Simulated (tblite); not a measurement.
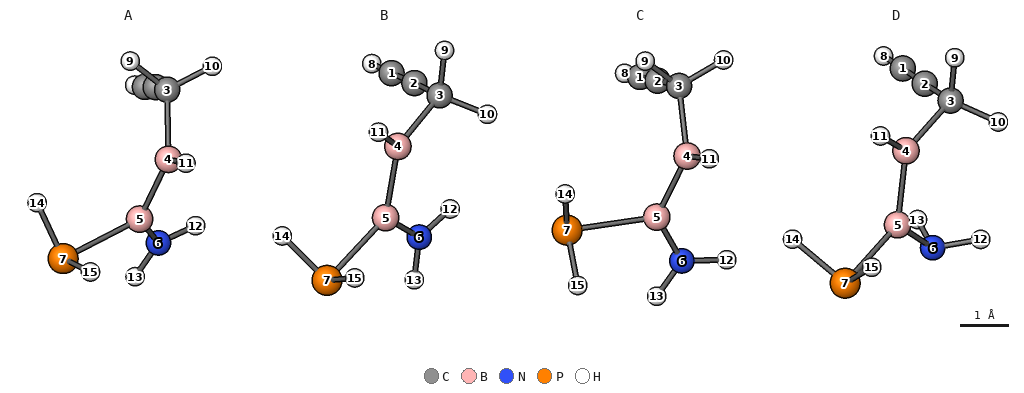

4 geometries from one relaxation of C₃H₈B₂NP, in shuffled order. A ball-and-stick model, seen from a free direction.

Computed with tblite 0.8.0, GFN2-xTB geometry optimisation, gas phase. 

**Put them in the order of the run, from the start to the converged end.**

D, B, A, C. They are steps 0, 58, 101, 198, at +172.6 kJ/mol, +25.5 kJ/mol, +6.68 kJ/mol relative to the last. Over 198 geometry steps the energy falls by 172.6 kJ/mol. H11 moves most after the best rigid fit: 1.86 Å. Largest moves by element: H 1.86 Å, P 1.41 Å, B 0.80 Å, C 0.50 Å, N 0.36 Å. Among the contacts that change: B5–N6 1.532 → 1.383 Å, P7–H14 1.456 → 1.391 Å, P7–H15 1.448 → 1.391 Å, B5–P7 1.921 → 1.961 Å. Among the angles between lasting bonds that change: B5–N6–H13 106.9° → 124.0°, B5–N6–H12 107.6° → 123.8°, B4–B5–N6 120.5° → 132.6°. Groups turn about B4–B5 by about 90°, C3–B4 by about 80°, B5–P7 by about 65°. Cost: 1.3 s on 1 thread of Arm Neoverse V1, on a shared host.
